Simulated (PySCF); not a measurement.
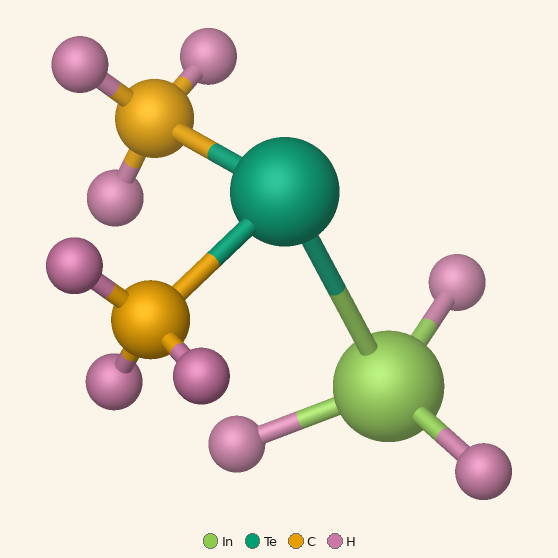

The geometry was computed by an optimisation with PBE0-D3(BJ)/def2-SVP. No frequency run is at hand to confirm it as a minimum. Method: CAM-B3LYP/def2-SVPD, gas phase, core potentials on In, Te (PySCF 2.14.0). Excitations: vertical, linear response.

### Estimate the lowest vertical singlet excitation.

4.45 eV.

### What is the HOMO energy (Kohn–Sham orbital)?

−8.16 eV.

### Give the dipole moment at this level.

4.20 D.

### Give the brightest of the 10 lowest singlets at this level.

5.90 eV.

Time and hardware: the TDDFT CAM-B3LYP/def2-SVPD run behind this (13 atoms in its input) took 6.1 min of wall time on one thread of Arm Neoverse N1, with a peak memory of 1.1 GiB. The host was shared, so the time is rough.
